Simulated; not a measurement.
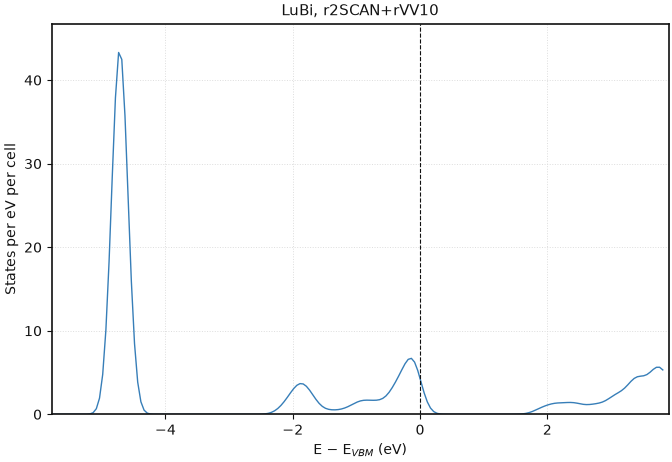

Density of states. Energies are counted from the top of the valence band. The curve is built from the levels of the k mesh with Gaussians 0.3 eV wide, which also blur the band edges.

System: LuBi, space group F-43m (No. 216), 2 atoms in the cell, zincblende type.

```xyz
2
Lattice="0.0000 3.4436 3.4436 3.4436 0.0000 3.4436 3.4436 3.4436 0.0000" Properties=species:S:1:pos:R:3 pbc="T T T"
Lu    0.0000    0.0000    0.0000
Bi    1.7218    1.7218    1.7218
```

Level of theory: DFT, r2SCAN+rVV10, plane waves, PAW, no spin polarisation, 8×8×8 k mesh, 500 eV cutoff, Fermi-Dirac smearing of 0.03 eV.

> Metal or insulator, going by the density of states?

There is a gap; over the k points computed it is 1.75 eV (direct among those points).

> Where is the tallest peak of the filled states in the window?

Within the window shown, the tallest peak of the filled states lies 4.7 eV under the valence-band top, at about 43 states per eV and cell.

> How wide is the upper valence band?

The upper group of valence states starts about 2.3 eV under the valence-band top, with a gap beneath it; it holds about 6 electrons a cell.

Spin-orbit coupling is left out, which matters for Bi and Lu.

Time and hardware: the r2SCAN+rVV10 single point behind this (2 atoms in its input) took 7.7 s of wall time on 2 threads of Intel Xeon Platinum 8488C (Sapphire Rapids). The command was `dft run input.yaml --threads 2 --pin off --max-ram 2211MiB --backend cpu --events-out ev --progress --plain --runs-dir out`. The host was shared with other jobs. The program was a development build.
